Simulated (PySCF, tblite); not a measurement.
**C5H14B2N2Si: geometry, infrared bands and NMR shifts**

Wanted: the infrared bands and NMR shifts of C5H14B2N2Si (`BN1[SiH2]CNB1C1CCC1`), by calculation.

The runs use tblite 0.8.0 and PySCF 2.14.0, with density-fitted response routines of our own; the level of theory stands in each step. All values are computed, except where a source is named. Atoms are numbered from 0 throughout.

## 1. The molecule as given

24 atoms, charge 0, multiplicity 1; geometry from: force field or distance geometry start.

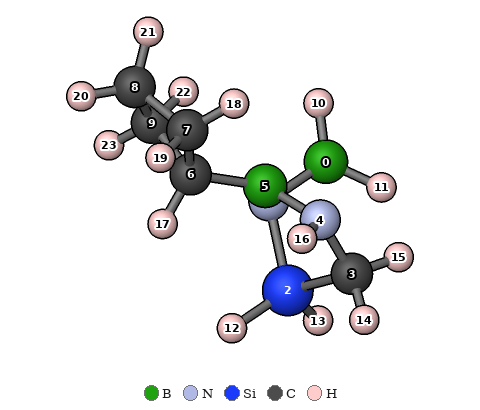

The starting geometry (boron green, nitrogen light blue, silicon blue, carbon dark grey, hydrogen pink), atoms numbered; sticks join atoms by distance.

## 2. Geometry optimisation with GFN2-xTB

Job settings and geometry (Å):

```
{"job": {"kind": "relax", "xc": "GFN2-xTB", "basis": "xTB"}, "charge": 0, "multiplicity": 1}
B     -1.743700     1.894900     0.798500
N     -1.057800     0.582200     1.032000
Si    -2.202600    -0.810900     1.044200
C     -2.488000    -0.707500    -0.822900
N     -1.201800    -0.370400    -1.282700
B     -0.302700     0.131000    -0.220100
C      1.161500    -0.483600    -0.000400
C      2.112700    -0.335900    -1.139000
C      3.085100     0.313700    -0.170700
C      1.981100     0.436400     0.854200
H     -1.126900     2.903100     0.858300
H     -2.842100     1.869000     0.321600
H     -1.545100    -2.067300     1.306300
H     -3.398200    -0.559900     1.815000
H     -2.944700    -1.611900    -1.225100
H     -3.216000     0.128400    -0.932900
H     -0.789100    -1.208300    -1.767200
H      1.078500    -1.490200     0.472400
H      1.796900     0.285100    -1.985100
H      2.529100    -1.332400    -1.423500
H      3.891700    -0.335700     0.188500
H      3.446400     1.302400    -0.534000
H      1.571400     1.471800     0.976900
H      2.192700     0.015700     1.843100
```

Started as:

```sh
$ OMP_NUM_THREADS=1 python probes_run.py task.json out
```

The driver reads the jobs from task.json and runs them one after another.

Standard output:

```text
step      E/eV     max force
  0    -758.41635    3.482
  1    -758.94033    1.402
  2    -759.11322    1.089
  3    -759.30470    1.072
  4    -759.39579    0.820
  5    -759.50516    0.705
  6    -759.60407    0.909
  7    -759.72062    0.758
  8    -759.80542    0.668
  9    -759.88086    0.586
 10    -759.94497    0.590
 11    -760.00603    0.606
 12    -760.06017    0.496
 13    -760.09586    0.823
 14    -760.12469    0.526
 15    -760.15450    0.452
 16    -760.22778    0.596
 17    -760.26340    0.652
 18    -760.33985    0.705
 19    -760.38885    0.550
 20    -760.45385    0.406
 21    -760.50504    0.434
 22    -760.54143    0.559
 23    -760.57329    0.600
 24    -760.60019    0.384
 25    -760.63449    0.333
 26    -760.64979    0.332
 27    -760.67173    0.319
 28    -760.68587    0.273
 29    -760.69835    0.279
 30    -760.71059    0.317
 31    -760.72505    0.362
 32    -760.73849    0.308
 33    -760.75039    0.312
 34    -760.76238    0.223
 35    -760.78001    0.252
 36    -760.79658    0.334
 37    -760.82046    0.416
 38    -760.84622    0.408
 39    -760.86963    0.344
 40    -760.88683    0.298
 41    -760.90198    0.282
 42    -760.91558    0.242
 43    -760.92703    0.250
 44    -760.93701    0.198
 45    -760.94549    0.253
 46    -760.95327    0.256
 47    -760.96047    0.191
 48    -760.96694    0.132
 49    -760.97144    0.195
 50    -760.97928    0.238
 51    -760.98703    0.228
 52    -760.99536    0.235
 53    -761.00283    0.206
 54    -761.01035    0.218
 55    -761.01584    0.171
 56    -761.02121    0.174
 57    -761.02676    0.189
 58    -761.03342    0.253
 59    -761.04024    0.227
 60    -761.04655    0.168
 61    -761.05133    0.203
 62    -761.05770    0.180
 63    -761.06543    0.214
 64    -761.07477    0.197
 65    -761.07986    0.145
 66    -761.08488    0.163
 67    -761.08936    0.197
 68    -761.09432    0.179
 69    -761.10066    0.161
 70    -761.10430    0.139
 71    -761.10859    0.163
 72    -761.11320    0.176
 73    -761.11888    0.188
 74    -761.12671    0.202
 75    -761.13330    0.194
 76    -761.13869    0.233
 77    -761.14510    0.207
 78    -761.15057    0.143
 79    -761.15466    0.109
 80    -761.15740    0.102
 81    -761.16021    0.113
 82    -761.16252    0.111
 83    -761.16435    0.111
 84    -761.16585    0.095
 85    -761.16717    0.084
 86    -761.16860    0.078
 87    -761.16997    0.075
 88    -761.17168    0.088
 89    -761.17331    0.085
 90    -761.17480    0.082
 91    -761.17624    0.093
 92    -761.17798    0.107
 93    -761.18007    0.109
 94    -761.18227    0.097
 95    -761.18449    0.088
 96    -761.18702    0.096
 97    -761.19030    0.124
 98    -761.19413    0.137
 99    -761.19766    0.103
100    -761.20010    0.090
101    -761.20249    0.102
102    -761.20472    0.116
103    -761.20751    0.111
104    -761.20994    0.103
105    -761.21255    0.123
106    -761.21534    0.166
107    -761.21849    0.155
108    -761.22079    0.128
109    -761.22325    0.091
110    -761.22498    0.108
111    -761.22766    0.111
112    -761.22984    0.129
113    -761.23275    0.136
114    -761.23498    0.086
115    -761.23663    0.098
116    -761.23815    0.085
117    -761.23944    0.071
118    -761.24082    0.090
119    -761.24236    0.077
120    -761.24450    0.086
121    -761.24641    0.078
122    -761.24791    0.085
123    -761.24897    0.089
124    -761.24990    0.056
125    -761.25081    0.067
126    -761.25167    0.067
127    -761.25245    0.066
128    -761.25335    0.056
129    -761.25395    0.056
130    -761.25460    0.044
131    -761.25496    0.031
132    -761.25525    0.041
133    -761.25557    0.045
134    -761.25605    0.040
135    -761.25654    0.039
136    -761.25700    0.037
137    -761.25745    0.044
138    -761.25800    0.047
139    -761.25856    0.053
140    -761.25908    0.046
141    -761.25948    0.031
142    -761.25985    0.037
143    -761.26018    0.035
144    -761.26050    0.036
145    -761.26073    0.024
146    -761.26091    0.026
147    -761.26109    0.029
148    -761.26129    0.027
149    -761.26150    0.034
150    -761.26173    0.032
151    -761.26199    0.032
152    -761.26224    0.034
153    -761.26246    0.031
154    -761.26266    0.037
155    -761.26288    0.036
156    -761.26314    0.038
157    -761.26347    0.048
158    -761.26392    0.052
159    -761.26455    0.060
160    -761.26539    0.062
161    -761.26633    0.067
162    -761.26712    0.055
163    -761.26772    0.063
164    -761.26826    0.059
165    -761.26895    0.050
166    -761.26954    0.036
167    -761.26984    0.028
168    -761.27006    0.030
169    -761.27028    0.029
170    -761.27054    0.028
171    -761.27079    0.034
172    -761.27102    0.035
173    -761.27122    0.033
174    -761.27142    0.031
175    -761.27163    0.030
176    -761.27191    0.038
177    -761.27227    0.045
178    -761.27276    0.061
179    -761.27326    0.054
180    -761.27370    0.046
181    -761.27402    0.050
182    -761.27435    0.049
183    -761.27476    0.056
184    -761.27543    0.054
185    -761.27600    0.047
186    -761.27677    0.052
187    -761.27746    0.067
188    -761.27807    0.088
189    -761.27862    0.055
190    -761.27917    0.049
191    -761.27964    0.043
192    -761.28009    0.056
193    -761.28047    0.040
194    -761.28075    0.031
195    -761.28103    0.036
196    -761.28130    0.039
197    -761.28154    0.041
198    -761.28174    0.028
199    -761.28189    0.026
200    -761.28202    0.026
201    -761.28212    0.027
202    -761.28225    0.024
203    -761.28237    0.019
204    -761.28247    0.016
205    -761.28256    0.016
206    -761.28263    0.014
207    -761.28268    0.020
208    -761.28273    0.017
209    -761.28277    0.014
210    -761.28284    0.012
211    -761.28287    0.013
212    -761.28292    0.012
213    -761.28295    0.010
```

Hardware: 1 thread of Arm Neoverse N1, shared host.

Along the way: (not every step is listed)

| step | energy from step 0 (eV) | largest force (eV/Å) |
| --- | --- | --- |
| 0 | 0.0000 | 3.4816 |
| 1 | -0.5240 | 1.4019 |
| 2 | -0.6969 | 1.0889 |
| 3 | -0.8884 | 1.0721 |
| 4 | -0.9794 | 0.8200 |
| 5 | -1.0888 | 0.7045 |
| 6 | -1.1877 | 0.9086 |
| 7 | -1.3043 | 0.7579 |
| 8 | -1.3891 | 0.6681 |
| 28 | -2.2695 | 0.2730 |
| 48 | -2.5506 | 0.1319 |
| 68 | -2.6780 | 0.1794 |
| 88 | -2.7553 | 0.0882 |
| 108 | -2.8044 | 0.1279 |
| 128 | -2.8370 | 0.0559 |
| 148 | -2.8449 | 0.0274 |
| 168 | -2.8537 | 0.0302 |
| 188 | -2.8617 | 0.0877 |
| 208 | -2.8664 | 0.0171 |
| 209 | -2.8664 | 0.0137 |
| 210 | -2.8665 | 0.0121 |
| 211 | -2.8665 | 0.0129 |
| 212 | -2.8666 | 0.0121 |
| 213 | -2.8666 | 0.0100 |

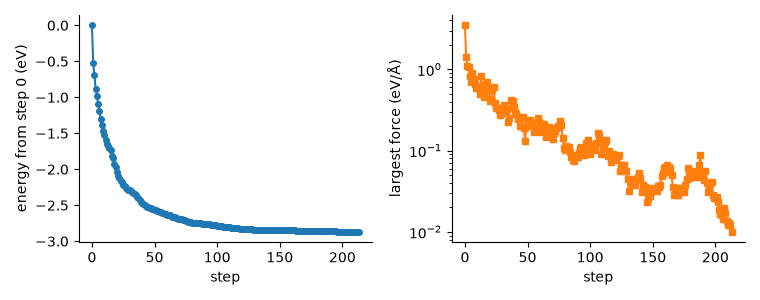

Energy and largest force along the relaxation.

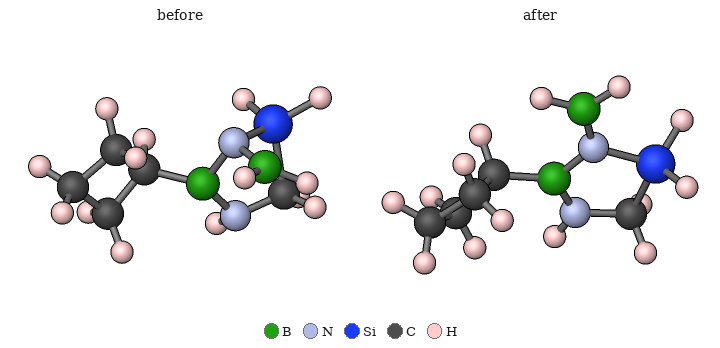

Before and after, at one scale.

Distances of close pairs at the start and the end, largest changes first:

| bond | before (Å) | after (Å) | change (Å) |
| --- | --- | --- | --- |
| B0–N1 | 1.499 | 1.405 | -0.095 |
| N4–B5 | 1.479 | 1.387 | -0.093 |
| N1–B5 | 1.530 | 1.470 | -0.060 |
| C6–C7 | 1.491 | 1.546 | +0.056 |
| N1–Si2 | 1.803 | 1.752 | -0.051 |
| C6–C9 | 1.499 | 1.550 | +0.051 |
| C3–N4 | 1.407 | 1.452 | +0.045 |
| N4–H16 | 1.052 | 1.008 | -0.044 |

The next job starts from the end point, and lists it.

## 3. Infrared spectrum with GFN2-xTB

Job settings and geometry (Å):

```
{"job": {"kind": "ir", "xc": "GFN2-xTB", "basis": "xTB"}, "charge": 0, "multiplicity": 1}
B     -1.024154     0.695114     2.294764
N     -1.337170     0.132317     1.046461
Si    -2.977424    -0.103379     0.477104
C     -2.420319    -0.935264    -1.152703
N     -0.971417    -0.903472    -1.067845
B     -0.368209    -0.354736     0.053927
C      1.204187    -0.244377     0.232079
C      2.146690    -0.645884    -0.926416
C      2.937656     0.652908    -0.726001
C      1.828531     1.174075     0.196214
H      0.087555     0.805251     2.643091
H     -1.904983     1.047779     2.988189
H     -3.738206    -1.012843     1.340123
H     -3.669640     1.171028     0.256057
H     -2.771252    -1.967538    -1.252031
H     -2.758874    -0.400720    -2.045955
H     -0.482150    -1.308361    -1.850341
H      1.515128    -0.748761     1.149761
H      1.648141    -0.679112    -1.893624
H      2.702809    -1.571835    -0.789674
H      3.881961     0.497095    -0.206932
H      3.126226     1.239995    -1.623857
H      1.181520     1.903437    -0.288260
H      2.151658     1.577047     1.153425
```

Standard output:

```text
mode    cm-1     km/mol
  1      28.1      0.36
  2      54.8      0.47
  3      78.1      0.13
  4     124.1      0.14
  5     148.8      0.33
  6     211.9      0.21
  7     261.5      0.23
  8     280.8      1.33
  9     321.2      0.28
 10     353.1      4.33
 11     399.1      5.61
 12     483.9      9.64
 13     497.0     29.01
 14     543.2     35.70
 15     583.1      6.85
 16     599.4    122.99
 17     627.2     40.07
 18     667.3     92.85
 19     713.9      8.77
 20     757.0    157.40
 21     775.8    240.14
 22     781.0      8.16
 23     783.4     38.76
 24     820.1      1.06
 25     835.9      3.48
 26     858.5    158.27
 27     941.3      2.01
 28     994.7      5.08
 29     996.9     15.82
 30    1039.2      3.39
 31    1045.3      8.15
 32    1059.5     19.87
 33    1084.7     23.02
 34    1093.5    106.50
 35    1139.6     71.12
 36    1162.3     13.76
 37    1180.2      0.65
 38    1186.3      1.97
 39    1198.7      2.15
 40    1211.8     76.38
 41    1234.6      4.46
 42    1244.9     15.45
 43    1251.9      3.16
 44    1263.9      3.15
 45    1274.5     18.33
 46    1295.9     36.88
 47    1346.9    402.82
 48    1450.1    189.93
 49    1478.3      0.58
 50    1482.4      1.09
 51    1498.2     32.00
 52    1500.1      5.24
 53    2225.3    476.22
 54    2238.6    181.49
 55    2584.8    209.14
 56    2637.2    173.77
 57    2898.3     71.18
 58    2932.9     63.00
 59    2953.5     26.25
 60    2981.0     12.58
 61    2991.5     12.16
 62    3001.2     62.00
 63    3006.2     81.54
 64    3009.7    103.43
 65    3014.0     72.07
 66    3455.7      3.05
```

Which atoms move in the most intense modes:

| cm⁻¹ | km/mol | atoms |
| --- | --- | --- |
| 776 | 240.1 | H13 43 %, H12 40 % |
| 858 | 158.3 | H11 37 %, H10 35 %, B0 26 % |
| 1347 | 402.8 | N1 42 %, B0 40 % |
| 1450 | 189.9 | N4 32 %, B5 31 % |
| 2225 | 476.2 | H13 62 %, H12 33 % |
| 2239 | 181.5 | H12 63 %, H13 34 % |
| 2585 | 209.1 | H11 90 % |
| 2637 | 173.8 | H10 89 % |

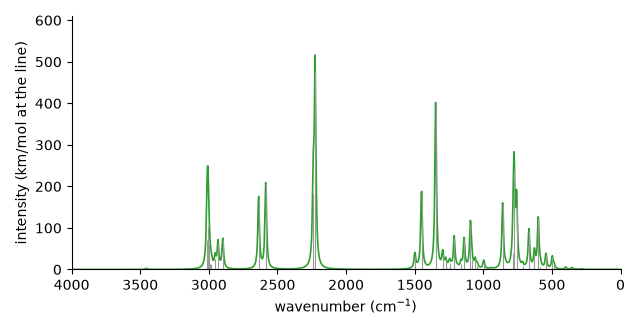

The infrared spectrum from these modes, unscaled. Lines are broadened to a width of 14 cm⁻¹ (Lorentzian).

## 4. Shielding tensors: PBE0/pcSseg-1

The job, as its differences from that of step 3:

```diff
@@ -1,2 +1,2 @@
-{"job": {"kind": "ir", "xc": "GFN2-xTB", "basis": "xTB"}, "charge": 0, "multiplicity": 1}
+{"job": {"kind": "nmr", "xc": "PBE0", "basis": "pcSseg-1"}, "charge": 0, "multiplicity": 1}
 B     -1.024154     0.695114     2.294764
```

Method: GIAO PBE0/pcSseg-1 NMR shielding, non-relativistic, gas phase.

Standard output:

```text
coarse grid: 20032 points
cycle   1  E = -647.0051196832  dE =  1.261e+00  |g| = 5.565e-01  |ddm| = 4.389e+00
cycle   2  E = -646.9601830688  dE =  4.494e-02  |g| = 7.222e-01  |ddm| = 1.176e+00
cycle   3  E = -647.0835703496  dE = -1.234e-01  |g| = 9.588e-02  |ddm| = 7.179e-01
cycle   4  E = -647.0853199487  dE = -1.750e-03  |g| = 3.938e-02  |ddm| = 9.253e-02
cycle   5  E = -647.0856485500  dE = -3.286e-04  |g| = 1.094e-02  |ddm| = 3.601e-02
cycle   6  E = -647.0856748845  dE = -2.633e-05  |g| = 2.878e-03  |ddm| = 1.170e-02
cycle   7  E = -647.0856767678  dE = -1.883e-06  |g| = 7.533e-04  |ddm| = 2.742e-03
final grid: 187576 points
cycle   8  E = -647.1399205749  dE = -6.526e-05  |g| = 1.091e-02  |ddm| = 4.054e-02
cycle   9  E = -647.1399018852  dE =  1.869e-05  |g| = 1.418e-02  |ddm| = 2.190e-02
cycle  10  E = -647.1399502323  dE = -4.835e-05  |g| = 1.185e-03  |ddm| = 1.232e-02
cycle  11  E = -647.1399505193  dE = -2.871e-07  |g| = 4.272e-04  |ddm| = 1.048e-03
cycle  12  E = -647.1399505570  dE = -3.765e-08  |g| = 9.376e-05  |ddm| = 3.754e-04
cycle  13  E = -647.1399505591  dE = -2.114e-09  |g| = 2.920e-05  |ddm| = 1.224e-04
cycle  14  E = -647.1399505593  dE = -1.846e-10  |g| = 9.920e-06  |ddm| = 2.942e-05
converged SCF energy = -647.1399505593

GIAO shielding tensors (ppm)
atom      isotropic    diamagn.    paramagn.     s11        s22        s33       span
  0 B       52.435     196.333    -143.899     18.661     18.896    119.747    101.086
  1 N      113.719     327.511    -213.792    -21.217    105.242    257.131    278.348
  2 Si     364.573     879.981    -515.409    319.937    354.456    419.325     99.388
  3 C      155.967     247.437     -91.470    135.233    137.311    195.358     60.125
  4 N      165.687     324.680    -158.992     91.871    193.998    211.193    119.322
  5 B       64.626     193.575    -128.949     28.902     71.241     93.734     64.832
  6 C      165.376     249.894     -84.519    148.942    169.722    177.463     28.521
  7 C      162.993     250.499     -87.506    150.024    158.900    180.055     30.032
  8 C      165.705     254.813     -89.107    152.090    165.200    179.826     27.736
  9 C      160.363     248.809     -88.446    142.784    156.921    181.383     38.600
 10 H       26.147      33.039      -6.893     23.384     25.151     29.905      6.522
 11 H       26.165      30.301      -4.136     24.346     25.571     28.577      4.232
 12 H       26.501      28.378      -1.877     23.282     24.235     31.987      8.705
 13 H       26.484      28.667      -2.183     23.473     24.167     31.812      8.338
 14 H       28.761      27.759       1.002     23.836     26.617     35.831     11.996
 15 H       28.727      28.533       0.193     23.837     26.835     35.508     11.670
 16 H       27.945      35.287      -7.342     19.491     30.448     33.895     14.404
 17 H       29.295      33.989      -4.694     26.234     28.930     32.719      6.485
 18 H       29.865      33.603      -3.738     25.852     30.483     33.259      7.407
 19 H       29.657      31.253      -1.596     25.843     27.201     35.927     10.084
 20 H       29.459      30.535      -1.077     26.286     27.117     34.973      8.688
 21 H       29.800      30.330      -0.529     26.090     26.725     36.587     10.497
 22 H       29.818      32.798      -2.980     26.497     29.640     33.317      6.820
 23 H       29.450      31.563      -2.112     25.394     27.640     35.317      9.923
```

It took 1.7 min on 1 thread of Arm Neoverse N1, shared host; peak memory 1.1 GiB.

Shifts follow as δ = σ(reference) − σ, with reference shieldings (ppm) from runs at the same level and on the same kind of geometry: ¹H TMS 31.72, ¹³C TMS 186.9, ²⁹Si TMS 349.2, ¹⁵N NH3 267.7, ¹¹B BF3·OEt2 100.1. The references are single molecules in the gas phase, so shifts against H2O, NH3, PH3, H3PO4 or CFCl3 are not on the usual liquid scales and can be off by tens of ppm. Atoms listed in one row are averaged.

| atoms | environment | σ (ppm) | δ (ppm) | δ scaled to CDCl3 |
| --- | --- | --- | --- | --- |
| C3 | sp3 CH2 bonded to N and Si | 156.0 | 31.0 | 28.3 |
| C7, C9 | sp3 CH2 in a ring | 161.7 | 25.2 | 22.7 |
| C6 | sp3 CH bonded to B | 165.4 | 21.5 | 19.1 |
| C8 | sp3 CH2 in a ring | 165.7 | 21.2 | 18.8 |
| H10, H11 | hydrogen on a boron bonded to N | 26.16 | 5.56 | – |
| H12, H13 | hydrogen on a silicon bonded to C, N, in a 5-membered ring | 26.49 | 5.22 | – |
| H16 | hydrogen on a nitrogen bonded to C, B, in a 5-membered ring | 27.94 | 3.77 | – |
| H14, H15 | hydrogen on an sp3 CH2 bonded to N and Si | 28.74 | 2.97 | 2.91 |
| H17 | hydrogen on an sp3 CH bonded to B | 29.29 | 2.42 | 2.39 |
| H20 | hydrogen on an sp3 CH2 in a ring | 29.46 | 2.26 | 2.23 |
| H19, H23 | hydrogen on an sp3 CH2 in a ring | 29.55 | 2.16 | 2.14 |
| H21 | hydrogen on an sp3 CH2 in a ring | 29.80 | 1.92 | 1.91 |
| H18, H22 | hydrogen on an sp3 CH2 in a ring | 29.84 | 1.88 | 1.87 |
| B0 | boron bonded to N, 2 H | 52.4 | 47.6 | – |
| B5 | boron bonded to C, 2 N, in a 5-membered ring | 64.6 | 35.4 | – |
| N1 | nitrogen bonded to 2 B, Si, in a 5-membered ring | 113.7 | 154.0 | – |
| N4 | nitrogen bonded to C, B, H, in a 5-membered ring | 165.7 | 102.0 | – |
| Si2 | silicon bonded to C, N, 2 H, in a 5-membered ring | 364.6 | -15.4 | – |

The scaled column applies a straight-line fit of computed shieldings to shifts measured in CDCl3 (root-mean-square error 0.16 ppm for H, 1.9 ppm for C).

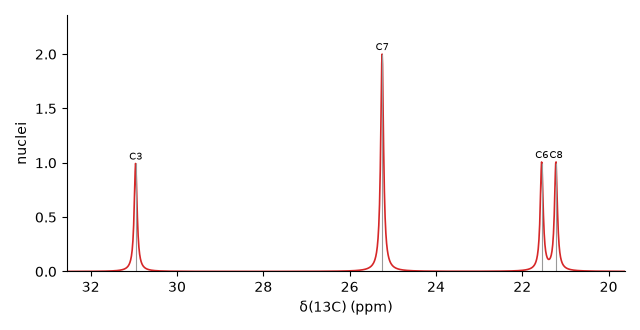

¹³C lines at the computed shifts, without couplings. Lines are broadened to a width of 0.08 ppm (Lorentzian).

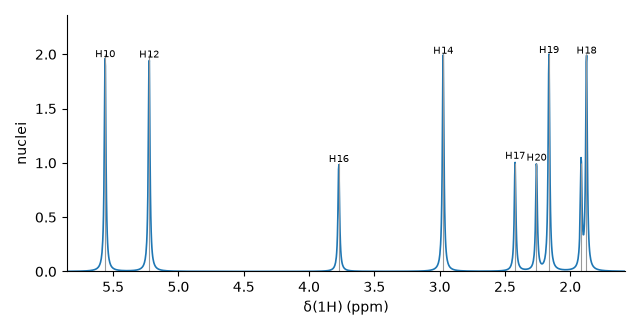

¹H lines at the computed shifts, without couplings. Lines are broadened to a width of 0.01 ppm (Lorentzian).

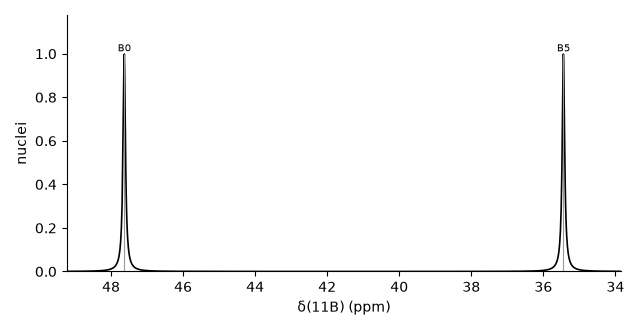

¹¹B lines at the computed shifts, without couplings. Lines are broadened to a width of 0.08 ppm (Lorentzian).

Charges from the same density, by scheme (e):

| atoms | Mulliken | IAO | Hirshfeld | ESP fit |
| --- | --- | --- | --- | --- |
| B0 | 0.16 | 0.01 | 0.12 | 0.01 |
| N1 | -0.79 | -0.55 | -0.25 | 0.10 |
| Si2 | 0.73 | 0.90 | 0.40 | 0.42 |
| C3 | -0.32 | -0.44 | -0.11 | -0.03 |
| N4 | -0.52 | -0.38 | -0.18 | -0.23 |
| B5 | 0.76 | 0.29 | 0.18 | -0.43 |
| C6 | -0.50 | -0.25 | -0.10 | 0.54 |
| C7, C9 | -0.19 | -0.25 | -0.07 | -0.30 |
| C8 | -0.21 | -0.26 | -0.07 | -0.02 |

Mulliken charges:

B0 0.16; N1 -0.79; Si2 0.73; C3 -0.32; N4 -0.52; B5 0.76; C6 -0.50; C7 -0.18; C8 -0.21; C9 -0.19; H10 -0.01; H11 -0.03; H12 -0.08; H13 -0.08; H14 0.14; H15 0.14; H16 0.19; H17 0.13; H18 0.09; H19 0.12; H20 0.11; H21 0.11; H22 0.11; H23 0.13

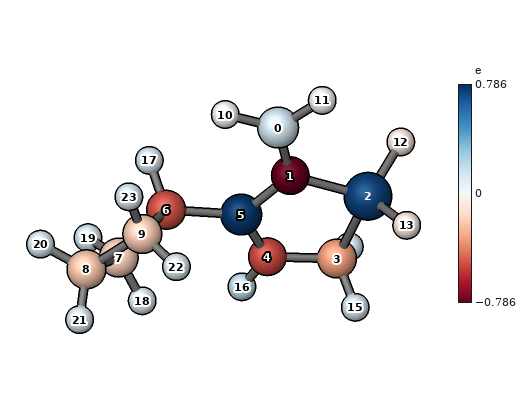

Mulliken charges, as colours on the atoms.

Mayer bond orders: B0–N1 1.27, N1–Si2 0.90, Si2–C3 0.92, C3–N4 0.96, N4–B5 1.26, B5–C6 0.90, C6–C7 1.04, C7–C8 1.05, C8–C9 1.05, B5–N1 0.92, C9–C6 1.02.

Ring of atoms N1, Si2, C3, N4, B5: NICS(0) -2.9, NICS(1) -2.1, NICS(1)zz -1.0 ppm (means of both faces).

Ring of atoms C6, C7, C8, C9: NICS(0) 1.2, NICS(1) 0.3, NICS(1)zz 5.7 ppm (means of both faces).

## 5. Summary of results

| quantity | value |
| --- | --- |
| strongest single infrared mode (GFN2-xTB) | 2225 cm⁻¹, 476 km/mol |
| zero-point energy (GFN2-xTB) | 120.3 kcal/mol |
| ¹³C shifts against TMS (PBE0/pcSseg-1, means over atoms taken as alike) | 31.0, 25.2, 21.5, 21.2 ppm |
| ¹H shifts against TMS (PBE0/pcSseg-1, means over atoms taken as alike) | 5.56, 5.22, 3.77, 2.97, 2.42, 2.26, 2.16, 1.92, 1.88 ppm |
| ¹¹B shifts against BF3·OEt2 (PBE0/pcSseg-1) | 47.6, 35.4 ppm |
| ¹⁵N shifts against NH3 (PBE0/pcSseg-1) | 154.0, 102.0 ppm |
| ²⁹Si shifts against TMS (PBE0/pcSseg-1) | -15.4 ppm |

Relaxing lowered the energy by 2.867 eV in 213 steps; the close pair that moved most is B0–N1, from 1.499 to 1.405 Å. No mode is imaginary among the 66: a minimum at this level. The strongest single mode, at 2225 cm⁻¹, moves mainly H13 and H12. Unscaled tight-binding wavenumbers are off by several per cent, some by more. Its intensities can rank the bands wrongly. At PBE0/pcSseg-1: The largest span, 278 ppm, is at N1, where the paramagnetic term is -214 ppm.
